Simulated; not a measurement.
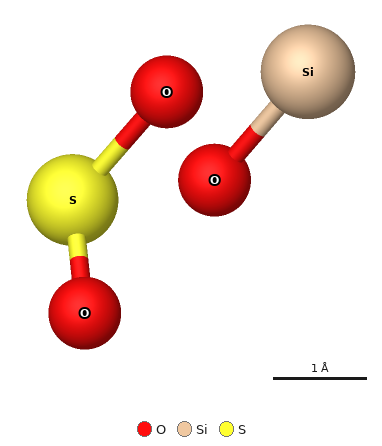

Fig. 1: The input geometry (ball-and-stick view, seen at a tilt). Bond lengths as drawn: O–S 1.42 to 1.69 Å and O–Si 1.68 Å.

## Run report: SiSO₃, single-point calculation

System: SiSO₃, SMILES O=[Si].O=S=O.
Method: revPBE0/def2-SVP, RKS, dispersion D3(BJ).

The input
```yaml
crystal:
  periodic: [false, false, false]
  atoms:
    - {symbol: O, position_ang: [-0.563900, -0.255200, -1.056500]}
    - {symbol: Si, position_ang: [0.719220, -1.287720, -0.711540]}
    - {symbol: O, position_ang: [-1.159180, 1.259280, 1.682750]}
    - {symbol: S, position_ang: [-0.205320, 1.324580, 0.628420]}
    - {symbol: O, position_ang: [1.075870, 0.283490, 0.974550]}
basis:
  gaussian: {orbitals: def2-SVP}
total_charge: 0
hamiltonian: {xc: {name: revPBE0}, dispersion: d3bj}
```

Machine: 1 thread of Intel Xeon @ 2.50GHz (Skylake/Cascade Lake), 189 GiB of memory available, shared host.

Command:
```bash
dft run input.yaml --threads 1 --pin off --max-ram 2610MiB --events-out events.jsonl --progress --plain --runs-dir runs
```

Output
```
Functional definition: revPBE0
  name "revPBE0"
  parameter a = 0.25
  parameter kappa = 1.245
  parameter beta = 0.06672455060314922
  exchange = (1 - a)*pbe_x(kappa = kappa, mu = beta*pi^2/3) + a*exact_x
  correlation = pbe_c(beta = beta)
711 factors; integrals over basis functions are off by at most 1.1e-3 eV
mean field evaluation 1: about -24819.6950 eV, gradient 8.5e1 eV
mean field evaluation 2: about -24699.6597 eV, gradient 2.1e2 eV
mean field evaluation 4: about -24833.2974 eV, gradient 1.5e1 eV
mean field evaluation 8: about -24833.8568 eV, gradient 7.0e-1 eV
mean field evaluation 16: about -24833.9368 eV, gradient 1.4e-3 eV
mean field -24833.93684190 eV, -912.6303458930 hartree, gradient 5.3e-5 eV, S^2 0.000000; 0 other end points of the search recorded, 0 dependent functions left out
reference -24833.93686349 eV, -912.6303466862 hartree; 27, 27 occupied and 51, 51 virtual orbitals, 711 factors
Total energy: -24834.23659461 eV, -912.6413616018 hartree
```

Summary

- outcome: converged
- total energy: −912.641362 hartree
- SCF energy: −912.630347 hartree
- dispersion energy: −0.011015 hartree
- basis functions: 78
- SCF solution under orbital rotations: stable
- wall time: 4.8 s
- peak memory: 0.15 GiB
